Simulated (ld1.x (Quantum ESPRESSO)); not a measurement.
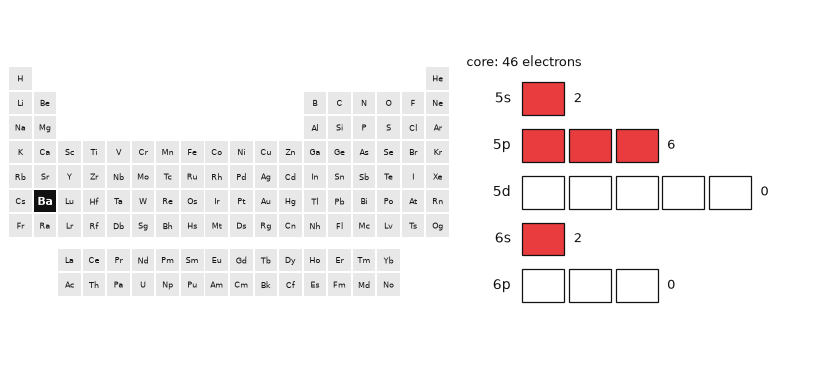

Left, the place of barium in the periodic table; right, the valence shells of the reference configuration: a box for each of the 2l + 1 orbitals, shaded by the share of the shell that is filled, with the electron count at the right.

## Ba: pseudopotential generation (part 1 of 2)

System: barium (Ba, Z = 56), core [Kr] 4d10, reference valence 5s2 5p6 5d0 6s2 6p0, valence charge 10.
Method: ultrasoft potential, LDA (PZ), fully relativistic, made with ld1.x (Quantum ESPRESSO) 7.5.

## Input
```
 &input
   title='Ba', zed=56., rel=2, dft='PZ', iswitch=3,
   config='[Xe] 4f-2 5d0 6s2 6p0', rel_dist='average',
   nld=7, rlderiv=5.25, eminld=-4.0, emaxld=5.0, deld=0.02
 /
 &inputp
   pseudotype=3, tm=.true., lloc=-2, rcloc=3.55,
   nlcc=.false.,
   which_augfun='PSQ', rmatch_augfun_nc=.true.,
   file_pseudopw='Ba.UPF', file_wfcaegen='ae.wfc', file_wfcncgen='nc.wfc', file_beta='beta', file_chi='chi', file_wfcusgen='us.wfc'
 /
7
5S  1  0   2.00   0.00  1.72  1.82  0.0
6S  2  0   2.00   0.00  1.72  1.82  0.0
5P  2  1   6.00   0.00  2.95  3.80  0.0
6P  3  1   0.00   0.00  2.95  3.80  0.0
5D  3  2   0.00   0.00  3.10  4.20  0.0
5D  3  2   0.00   0.55  3.10  4.20  0.0
4F  4  3  -2.00   0.25  3.80  4.85  0.0
 &test
   configts(1)='5s2 5p6 5d0 6s2 6p0'
 /
```

## Input of the test run
```
 &input
   title='Ba', zed=56., rel=2, dft='PZ', iswitch=2,
   config='[Xe] 4f-2 5d0 6s2 6p0', rel_dist='average'
 /
 &test
   file_pseudo='Ba.UPF', nconf=8,
   configts(1)='5s2 5p6 5d0 6s2 6p0',
   configts(2)='5s2 5p6 5d0 6s1 6p0',
   configts(3)='5s2 5p6 5d0 6s0 6p0',
   configts(4)='5s2 5p6 5d0 6s1.5 6p0',
   configts(5)='5s2 5p6 5d0.5 6s1.5 6p0',
   configts(6)='5s2 5p6 5d0 6s0 6p1',
   configts(7)='5s2 5p6 5d0 6s0 6p2',
   configts(8)='5s2 5p6 5d1 6s1 6p0'
 /
```

Hardware: 1 CPU thread, shared host.

Launched with:
```bash
ld1.x < Ba.in > Ba.out
```

## The program's output
```
     Program LD1 v.7.5

     !!!!!!!!!!!!!!!!!!! WARNING !!!!!!!!!!!!!!!!!!!!!!!
     Message from routine ld1_readin:
     US requires at least two energies per channel 4F
     !!!!!!!!!!!!!!!!!!!!!!!!!!!!!!!!!!!!!!!!!!!!!!!!!!!

     !!!!!!!!!!!!!!!!!!! WARNING !!!!!!!!!!!!!!!!!!!!!!!
     Message from routine ld1_readin:
     US requires at least two energies per channel 4F
     !!!!!!!!!!!!!!!!!!!!!!!!!!!!!!!!!!!!!!!!!!!!!!!!!!!
     --------------------------- All-electron run ----------------------------

     Ba
     dirac relativistic calculation

     atomic number is 56.00
     dft =PZ   lsd =0 sic =0 latt =0  beta=0.20 tr2=1.0E-14
     Exchange-correlation= PZ
                           (   1   1   0   0   0   0   0)
     mesh =1251 r(mesh) =  99.44933 a.u. xmin = -7.00 dx = 0.01250
     1 Ry =  13.60569312 eV, c = 137.03599908

     n l j   nl                  e(Ry)          e(Ha)          e(eV)
     Spin orbit split results
     1 0 0.5 1S 1( 2.00)     -2733.4463     -1366.7232    -37190.4317
     2 0 0.5 2S 1( 2.00)      -431.9609      -215.9805     -5877.1280
     2 1 0.5 2P 1( 2.00)      -407.0782      -203.5391     -5538.5805
     2 1 1.5 2P 1( 4.00)      -379.0573      -189.5286     -5157.3370
     3 0 0.5 3S 1( 2.00)       -91.1468       -45.5734     -1240.1155
     3 1 0.5 3P 1( 2.00)       -80.6843       -40.3422     -1097.7661
     3 1 1.5 3P 1( 4.00)       -75.2709       -37.6354     -1024.1125
     4 0 0.5 4S 1( 2.00)       -17.8583        -8.9291      -242.9740
     4 1 0.5 4P 1( 2.00)       -14.0547        -7.0273      -191.2238
     4 1 1.5 4P 1( 4.00)       -12.9171        -6.4586      -175.7464
     3 2 1.5 3D 1( 4.00)       -56.8481       -28.4240      -773.4571
     3 2 2.5 3D 1( 6.00)       -55.6928       -27.8464      -757.7386
     5 0 0.5 5S 1( 2.00)        -2.4811        -1.2406       -33.7573
     5 1 0.5 5P 1( 2.00)        -1.4894        -0.7447       -20.2641
     5 1 1.5 5P 1( 4.00)        -1.3339        -0.6669       -18.1484
     4 2 1.5 4D 1( 4.00)        -6.6958        -3.3479       -91.1004
     4 2 2.5 4D 1( 6.00)        -6.5026        -3.2513       -88.4727
     5 2 1.5 5D 1( 0.00)        -0.1626        -0.0813        -2.2118
     5 2 2.5 5D 1( 0.00)        -0.1534        -0.0767        -2.0875
     6 0 0.5 6S 1( 2.00)        -0.2462        -0.1231        -3.3503
     6 1 0.5 6P 1( 0.00)        -0.1017        -0.0509        -1.3843
     6 1 1.5 6P 1( 0.00)        -0.0909        -0.0455        -1.2369
     Averaged results
     1 0     1S 1( 2.00)     -2733.4463     -1366.7232    -37190.4317
     2 0     2S 1( 2.00)      -431.9609      -215.9805     -5877.1280
     2 1     2P 1( 6.00)      -388.3976      -194.1988     -5284.4181
     3 0     3S 1( 2.00)       -91.1468       -45.5734     -1240.1155
     3 1     3P 1( 6.00)       -77.0754       -38.5377     -1048.6637
     4 0     4S 1( 2.00)       -17.8583        -8.9291      -242.9740
     4 1     4P 1( 6.00)       -13.2963        -6.6482      -180.9055
     3 2     3D 1(10.00)       -56.1549       -28.0774      -764.0260
     5 0     5S 1( 2.00)        -2.4811        -1.2406       -33.7573
     5 1     5P 1( 6.00)        -1.3857        -0.6929       -18.8536
     4 2     4D 1(10.00)        -6.5799        -3.2899       -89.5238
     5 2     5D 1( 0.00)        -0.1571        -0.0785        -2.1372
     6 0     6S 1( 2.00)        -0.2462        -0.1231        -3.3503
     6 1     6P 1( 0.00)        -0.0945        -0.0473        -1.2861

     final scf error:  8.1E-15 reached in  25 iterations

     Etot =  -16266.136460 Ry,   -8133.068230 Ha, -221312.060965 eV

     Ekin =   17361.039624 Ry,    8680.519812 Ha,  236208.977421 eV
     Encl =  -39572.337852 Ry,  -19786.168926 Ha, -538409.084976 eV
     Eh   =    6328.906740 Ry,    3164.453370 Ha,   86109.162914 eV
     Exc  =    -383.744972 Ry,    -191.872486 Ha,   -5221.116323 eV

     normalization and overlap integrals

     s(1S/1S) =  1.000000  <r> =   0.0256  <r2> =    0.0009  r(max) =   0.0164
     s(2S/2S) =  1.000000  <r> =   0.1094  <r2> =    0.0142  r(max) =   0.0930
     s(2P/2P) =  1.000000  <r> =   0.0920  <r2> =    0.0104  r(max) =   0.0715
     s(2P/2P) =  1.000000  <r> =   0.0980  <r2> =    0.0117  r(max) =   0.0761
     s(3S/3S) =  1.000000  <r> =   0.2920  <r2> =    0.0976  r(max) =   0.2657
     s(3P/3P) =  1.000000  <r> =   0.2818  <r2> =    0.0923  r(max) =   0.2528
     s(3P/3P) =  1.000000  <r> =   0.2938  <r2> =    0.1001  r(max) =   0.2657
     s(4S/4S) =  1.000000  <r> =   0.6742  <r2> =    0.5134  r(max) =   0.6217
     s(4P/4P) =  1.000000  <r> =   0.6971  <r2> =    0.5533  r(max) =   0.6374
     s(4P/4P) =  1.000000  <r> =   0.7247  <r2> =    0.5978  r(max) =   0.6618
     s(3D/3D) =  1.000000  <r> =   0.2645  <r2> =    0.0827  r(max) =   0.2122
     s(3D/3D) =  1.000000  <r> =   0.2683  <r2> =    0.0849  r(max) =   0.2175
     s(5S/5S) =  1.000000  <r> =   1.6362  <r2> =    3.0135  r(max) =   1.4728
     s(5P/5P) =  1.000000  <r> =   1.8622  <r2> =    3.9418  r(max) =   1.6277
     s(5P/5P) =  1.000000  <r> =   1.9509  <r2> =    4.3292  r(max) =   1.6899
     s(4D/4D) =  1.000000  <r> =   0.7953  <r2> =    0.7354  r(max) =   0.6870
     s(4D/4D) =  1.000000  <r> =   0.8054  <r2> =    0.7541  r(max) =   0.6957
     s(5D/5D) =  1.000000  <r> =   3.4794  <r2> =   14.7705  r(max) =   2.4897
     s(5D/5D) =  1.000000  <r> =   3.5631  <r2> =   15.5020  r(max) =   2.5527
     s(6S/6S) =  1.000000  <r> =   4.7204  <r2> =   25.2119  r(max) =   4.0538
     s(6P/6P) =  1.000000  <r> =   6.1694  <r2> =   43.3634  r(max) =   5.2051
     s(6P/6P) =  1.000000  <r> =   6.4425  <r2> =   47.2659  r(max) =   5.4720

     ------------------------ End of All-electron run ------------------------

     --------------------- Generating US pseudopotential ---------------------

      Generating local potential from pseudized AE potential:
      Matching radius rcloc =   3.5500
      Enforcing V''(0)=0 (lloc=-2)

      Local pseudo, rcloc= 3.577 Estimated cut-off energy=     2.55 Ry

     Fully relativistic calculation: |psi|^2

     Wfc 5S LC norm =  0.99982029 SC norm =  0.00017971 missing  0.00000000

     Wfc 6S LC norm =  0.99997825 SC norm =  0.00002112 missing  0.00000063

     Wfc 5P LC norm =  0.99986067 SC norm =  0.00013933 missing  0.00000000

     Wfc 5P LC norm =  0.99987238 SC norm =  0.00012762 missing  0.00000000

     Wfc 6P LC norm =  0.99998772 SC norm =  0.00001221 missing  0.00000007

     Wfc 6P LC norm =  0.99998865 SC norm =  0.00001003 missing  0.00000132

     Wfc 5D LC norm =  0.99995768 SC norm =  0.00004231 missing  0.00000001

     Wfc 5D LC norm =  0.99995965 SC norm =  0.00003969 missing  0.00000066
      Wfc-us  5S rcutus= 1.821  Estimated cut-off energy=    14.80 Ry
      Wfc-us  6S rcutus= 1.821  Estimated cut-off energy=    20.59 Ry
      Wfc-us  5P rcutus= 3.761  Estimated cut-off energy=     6.30 Ry
      Wfc-us  5P rcutus= 3.761  Estimated cut-off energy=     6.25 Ry
      Wfc-us  6P rcutus= 3.761  Estimated cut-off energy=    11.84 Ry
      Wfc-us  6P rcutus= 3.761  Estimated cut-off energy=    11.75 Ry
      Wfc-us  5D rcutus= 4.156  Estimated cut-off energy=     6.69 Ry
      Wfc-us  5D rcutus= 4.156  Estimated cut-off energy=     6.68 Ry
      Wfc-us  5D rcutus= 4.156  Estimated cut-off energy=    12.33 Ry
      Wfc-us  5D rcutus= 4.156  Estimated cut-off energy=    12.26 Ry
      Wfc-us  4F rcutus= 4.829  Estimated cut-off energy=     6.02 Ry
      Wfc-us  4F rcutus= 4.829  Estimated cut-off energy=     5.98 Ry

      Problem with multipole  5  1:  9  2 l3=  3     -0.0000129
      Problem with multipole  5  1: 10  2 l3=  3     -0.0000130
      Problem with multipole  6  1:  9  2 l3=  3     -0.0000123
      Problem with multipole  6  1: 10  2 l3=  3     -0.0000130
      Problem with multipole  7  2:  9  2 l3=  4     -0.0000112
      Problem with multipole  7  2: 10  2 l3=  4     -0.0000102
      Problem with multipole  8  2:  9  2 l3=  4     -0.0000111
      Problem with multipole  8  2: 10  2 l3=  4     -0.0000102
      Problem with multipole  9  2:  9  2 l3=  4     -0.0000372
      Problem with multipole  9  2: 10  2 l3=  4     -0.0000338
      Problem with multipole  9  2: 11  3 l3=  5      0.0000103
      Problem with multipole  9  2: 12  3 l3=  5      0.0000106
      Problem with multipole 10  2: 10  2 l3=  4     -0.0000310
      Problem with multipole 10  2: 12  3 l3=  5      0.0000102
      Problem with multipole 11  3: 11  3 l3=  6     -0.0000301
      Problem with multipole 11  3: 12  3 l3=  6     -0.0000291
      Problem with multipole 12  3: 12  3 l3=  6     -0.0000281

     Q pseudized with Bessel functions
     Expected ecutrho=     108.2129 due to l1=  0   l2=  3

     ------------------- End of pseudopotential generation -------------------

     --------------------------- All-electron run ----------------------------

     Ba
     dirac relativistic calculation

     atomic number is 56.00
     dft =PZ   lsd =0 sic =0 latt =0  beta=0.20 tr2=1.0E-14
     Exchange-correlation= PZ
                           (   1   1   0   0   0   0   0)
     mesh =1251 r(mesh) =  99.44933 a.u. xmin = -7.00 dx = 0.01250
     1 Ry =  13.60569312 eV, c = 137.03599908

     n l j   nl                  e(Ry)          e(Ha)          e(eV)
     Spin orbit split results
     1 0 0.5 1S 1( 2.00)     -2733.4463     -1366.7232    -37190.4317
     2 0 0.5 2S 1( 2.00)      -431.9609      -215.9805     -5877.1280
     2 1 0.5 2P 1( 2.00)      -407.0782      -203.5391     -5538.5805
     2 1 1.5 2P 1( 4.00)      -379.0573      -189.5286     -5157.3370
     3 0 0.5 3S 1( 2.00)       -91.1468       -45.5734     -1240.1155
     3 1 0.5 3P 1( 2.00)       -80.6843       -40.3422     -1097.7661
     3 1 1.5 3P 1( 4.00)       -75.2709       -37.6354     -1024.1125
     4 0 0.5 4S 1( 2.00)       -17.8583        -8.9291      -242.9740
     4 1 0.5 4P 1( 2.00)       -14.0547        -7.0273      -191.2238
     4 1 1.5 4P 1( 4.00)       -12.9171        -6.4586      -175.7464
     3 2 1.5 3D 1( 4.00)       -56.8481       -28.4240      -773.4571
     3 2 2.5 3D 1( 6.00)       -55.6928       -27.8464      -757.7386
     5 0 0.5 5S 1( 2.00)        -2.4811        -1.2406       -33.7573
     5 1 0.5 5P 1( 2.00)        -1.4894        -0.7447       -20.2641
     5 1 1.5 5P 1( 4.00)        -1.3339        -0.6669       -18.1484
     4 2 1.5 4D 1( 4.00)        -6.6958        -3.3479       -91.1004
     4 2 2.5 4D 1( 6.00)        -6.5026        -3.2513       -88.4727
     5 2 1.5 5D 1( 0.00)        -0.1626        -0.0813        -2.2118
     5 2 2.5 5D 1( 0.00)        -0.1534        -0.0767        -2.0875
     6 0 0.5 6S 1( 2.00)        -0.2462        -0.1231        -3.3503
     6 1 0.5 6P 1( 0.00)        -0.1017        -0.0509        -1.3843
     6 1 1.5 6P 1( 0.00)        -0.0909        -0.0455        -1.2369
     Averaged results
     1 0     1S 1( 2.00)     -2733.4463     -1366.7232    -37190.4317
     2 0     2S 1( 2.00)      -431.9609      -215.9805     -5877.1280
     2 1     2P 1( 6.00)      -388.3976      -194.1988     -5284.4181
     3 0     3S 1( 2.00)       -91.1468       -45.5734     -1240.1155
     3 1     3P 1( 6.00)       -77.0754       -38.5377     -1048.6637
     4 0     4S 1( 2.00)       -17.8583        -8.9291      -242.9740
     4 1     4P 1( 6.00)       -13.2963        -6.6482      -180.9055
     3 2     3D 1(10.00)       -56.1549       -28.0774      -764.0260
     5 0     5S 1( 2.00)        -2.4811        -1.2406       -33.7573
     5 1     5P 1( 6.00)        -1.3857        -0.6929       -18.8536
     4 2     4D 1(10.00)        -6.5799        -3.2899       -89.5238
     5 2     5D 1( 0.00)        -0.1571        -0.0785        -2.1372
     6 0     6S 1( 2.00)        -0.2462        -0.1231        -3.3503
     6 1     6P 1( 0.00)        -0.0945        -0.0473        -1.2861

     final scf error:  8.1E-15 reached in  25 iterations

     Etot =  -16266.136460 Ry,   -8133.068230 Ha, -221312.060965 eV

     Ekin =   17361.039624 Ry,    8680.519812 Ha,  236208.977421 eV
     Encl =  -39572.337852 Ry,  -19786.168926 Ha, -538409.084976 eV
     Eh   =    6328.906740 Ry,    3164.453370 Ha,   86109.162914 eV
     Exc  =    -383.744972 Ry,    -191.872486 Ha,   -5221.116323 eV

     normalization and overlap integrals

     s(1S/1S) =  1.000000  <r> =   0.0256  <r2> =    0.0009  r(max) =   0.0164
     s(2S/2S) =  1.000000  <r> =   0.1094  <r2> =    0.0142  r(max) =   0.0930
     s(2P/2P) =  1.000000  <r> =   0.0920  <r2> =    0.0104  r(max) =   0.0715
     s(2P/2P) =  1.000000  <r> =   0.0980  <r2> =    0.0117  r(max) =   0.0761
     s(3S/3S) =  1.000000  <r> =   0.2920  <r2> =    0.0976  r(max) =   0.2657
     s(3P/3P) =  1.000000  <r> =   0.2818  <r2> =    0.0923  r(max) =   0.2528
     s(3P/3P) =  1.000000  <r> =   0.2938  <r2> =    0.1001  r(max) =   0.2657
     s(4S/4S) =  1.000000  <r> =   0.6742  <r2> =    0.5134  r(max) =   0.6217
     s(4P/4P) =  1.000000  <r> =   0.6971  <r2> =    0.5533  r(max) =   0.6374
     s(4P/4P) =  1.000000  <r> =   0.7247  <r2> =    0.5978  r(max) =   0.6618
     s(3D/3D) =  1.000000  <r> =   0.2645  <r2> =    0.0827  r(max) =   0.2122
     s(3D/3D) =  1.000000  <r> =   0.2683  <r2> =    0.0849  r(max) =   0.2175
     s(5S/5S) =  1.000000  <r> =   1.6362  <r2> =    3.0135  r(max) =   1.4728
     s(5P/5P) =  1.000000  <r> =   1.8622  <r2> =    3.9418  r(max) =   1.6277
     s(5P/5P) =  1.000000  <r> =   1.9509  <r2> =    4.3292  r(max) =   1.6899
     s(4D/4D) =  1.000000  <r> =   0.7953  <r2> =    0.7354  r(max) =   0.6870
     s(4D/4D) =  1.000000  <r> =   0.8054  <r2> =    0.7541  r(max) =   0.6957
     s(5D/5D) =  1.000000  <r> =   3.4794  <r2> =   14.7705  r(max) =   2.4897
     s(5D/5D) =  1.000000  <r> =   3.5631  <r2> =   15.5020  r(max) =   2.5527
     s(6S/6S) =  1.000000  <r> =   4.7204  <r2> =   25.2119  r(max) =   4.0538
     s(6P/6P) =  1.000000  <r> =   6.1694  <r2> =   43.3634  r(max) =   5.2051
     s(6P/6P) =  1.000000  <r> =   6.4425  <r2> =   47.2659  r(max) =   5.4720

     ------------------------ End of All-electron run ------------------------

     Computing logarithmic derivative in   5.23789
     Computing logarithmic derivative in   5.23789
     Computing the partial wave expansion
     R is outside the sphere for l=    0 j= 0.50
     R is outside the sphere for l=    0 j= 0.50
     R is outside the sphere for l=    1 j= 0.50
     R is outside the sphere for l=    1 j= 0.50
     R is outside the sphere for l=    1 j= 1.50
     R is outside the sphere for l=    1 j= 1.50
     R is outside the sphere for l=    2 j= 1.50
     R is outside the sphere for l=    2 j= 1.50
     R is outside the sphere for l=    2 j= 2.50
     R is outside the sphere for l=    2 j= 2.50
     R is outside the sphere for l=    3 j= 2.50
     R is outside the sphere for l=    3 j= 3.50

     ---------------------- Testing the pseudopotential ----------------------

     Ba
     dirac relativistic calculation

     atomic number is 56.00   valence charge is 10.00
     dft =PZ   lsd =0 sic =0 latt =0  beta=0.20 tr2=1.0E-14
     mesh =1251 r(mesh) =  99.44933 xmin = -7.00 dx = 0.01250

     n l  j  nl             e AE (Ry)       e PS (Ry)    De AE-PS (Ry)
     1 0 0.5 5S   1( 2.00)       -2.48112       -2.48112        0.00000
     2 1 0.5 5P   1( 2.00)       -1.48938       -1.48938        0.00000
     2 1 1.5 5P   1( 4.00)       -1.33388       -1.33388        0.00000
     3 2 1.5 5D   1( 0.00)       -0.16256       -0.16256        0.00000
     3 2 2.5 5D   1( 0.00)       -0.15343       -0.15343        0.00000
     2 0 0.5 6S   1( 2.00)       -0.24624       -0.24624        0.00000
     3 1 0.5 6P   1( 0.00)       -0.10174       -0.10174       -0.00000
     3 1 1.5 6P   1( 0.00)       -0.09091       -0.09091       -0.00000

     eps = 4.7E-16  iter =  3

     Etot =  -16266.136460 Ry,   -8133.068230 Ha, -221312.060965 eV
     Etotps =   -51.854170 Ry,     -25.927085 Ha,    -705.511921 eV

     Ekin =       7.208298 Ry,       3.604149 Ha,      98.073895 eV
     Encl =     -84.054650 Ry,     -42.027325 Ha,   -1143.621769 eV
     Ehrt =      40.208397 Ry,      20.104198 Ha,     547.063104 eV
     Ecxc =      -6.933419 Ry,      -3.466709 Ha,     -94.333967 eV
     Epseu=      -8.282796 Ry,      -4.141398 Ha,    -112.693184 eV

     ---------------------- End of pseudopotential test ----------------------
```

## Output of the test run (extracts)
```
     ---------------------- Testing the pseudopotential ----------------------

     Ba
     dirac relativistic calculation

     atomic number is 56.00   valence charge is 10.00
     dft =PZ   lsd =0 sic =0 latt =0  beta=0.20 tr2=1.0E-14
     mesh =1251 r(mesh) =  99.44933 xmin = -7.00 dx = 0.01250

     n l  j  nl             e AE (Ry)       e PS (Ry)    De AE-PS (Ry)
     1 0 0.5 5S   1( 2.00)       -2.48112       -2.48112        0.00000
     2 1 0.5 5P   1( 2.00)       -1.48938       -1.48938        0.00000
     2 1 1.5 5P   1( 4.00)       -1.33388       -1.33388        0.00000
     3 2 1.5 5D   1( 0.00)       -0.16256       -0.16256        0.00000
     3 2 2.5 5D   1( 0.00)       -0.15343       -0.15343        0.00000
     2 0 0.5 6S   1( 2.00)       -0.24624       -0.24624        0.00000
     3 1 0.5 6P   1( 0.00)       -0.10174       -0.10174       -0.00000
     3 1 1.5 6P   1( 0.00)       -0.09091       -0.09091       -0.00000

     eps = 4.7E-16  iter =  3

     Etot =  -16266.136460 Ry,   -8133.068230 Ha, -221312.060965 eV
     Etotps =   -51.854170 Ry,     -25.927085 Ha,    -705.511921 eV

     Ekin =       7.208298 Ry,       3.604149 Ha,      98.073895 eV
     Encl =     -84.054650 Ry,     -42.027325 Ha,   -1143.621769 eV
     Ehrt =      40.208397 Ry,      20.104198 Ha,     547.063104 eV
     Ecxc =      -6.933419 Ry,      -3.466709 Ha,     -94.333967 eV
     Epseu=      -8.282796 Ry,      -4.141398 Ha,    -112.693184 eV

     ---------------------- End of pseudopotential test ----------------------

     ---------------------- Testing the pseudopotential ----------------------

     Ba
     dirac relativistic calculation

     atomic number is 56.00   valence charge is 10.00
     dft =PZ   lsd =0 sic =0 latt =0  beta=0.20 tr2=1.0E-14
     mesh =1251 r(mesh) =  99.44933 xmin = -7.00 dx = 0.01250

     n l  j  nl             e AE (Ry)       e PS (Ry)    De AE-PS (Ry)
     1 0 0.5 5S   1( 2.00)       -2.90293       -2.90157       -0.00136
     2 1 0.5 5P   1( 2.00)       -1.90832       -1.90735       -0.00097
     2 1 1.5 5P   1( 4.00)       -1.75148       -1.75065       -0.00083
     3 2 1.5 5D   1( 0.00)       -0.54032       -0.54017       -0.00015
     3 2 2.5 5D   1( 0.00)       -0.52889       -0.52876       -0.00013
     2 0 0.5 6S   1( 1.00)       -0.57493       -0.57484       -0.00009
     3 1 0.5 6P   1( 0.00)       -0.38907       -0.38899       -0.00008
     3 1 1.5 6P   1( 0.00)       -0.37085       -0.37079       -0.00006

     eps = 7.8E-17  iter =  9

     Etot =  -16265.729161 Ry,   -8132.864581 Ha, -221306.519392 eV
     Etotps =   -51.446911 Ry,     -25.723456 Ha,    -699.970885 eV
     dEtot_ae =       0.407298 Ry
     dEtot_ps =       0.407259 Ry,   Delta E=       0.000039 Ry

     Ekin =       7.043719 Ry,       3.521859 Ha,      95.834675 eV
     Encl =     -79.847537 Ry,     -39.923768 Ha,   -1086.381080 eV
     Ehrt =      36.290237 Ry,      18.145119 Ha,     493.753833 eV
     Ecxc =      -6.651726 Ry,      -3.325863 Ha,     -90.501341 eV
     Epseu=      -8.281605 Ry,      -4.140802 Ha,    -112.676972 eV

     ---------------------- End of pseudopotential test ----------------------
```

(Continued in part 2.) Outcome of the run: generated.

The calculation behind this took 2.5 s of wall time on one thread (processor not recorded).
